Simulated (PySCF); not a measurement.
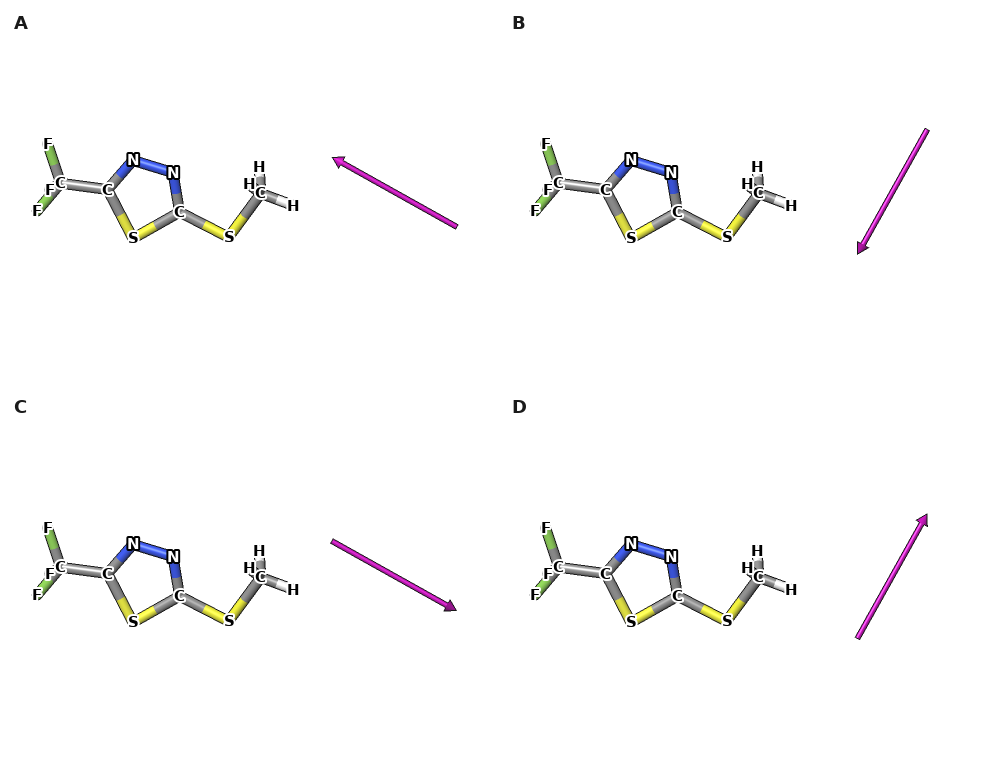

The same molecule four times, each with an arrow. Computed geometry: GFN2-xTB optimisation. No frequency run is at hand to confirm it as a minimum. Method: PBE0/pcSseg-1, gas phase (PySCF 2.14.0).

Which arrow points along the dipole moment, from the negative to the positive end?

Answer. C. The dipole moment is 3.75 D.

The PBE0/pcSseg-1 NMR shielding run behind this (14 atoms in its input) took 52 s on one thread of Arm Neoverse V1, with a peak memory of 0.93 GiB. The host was shared with other jobs.
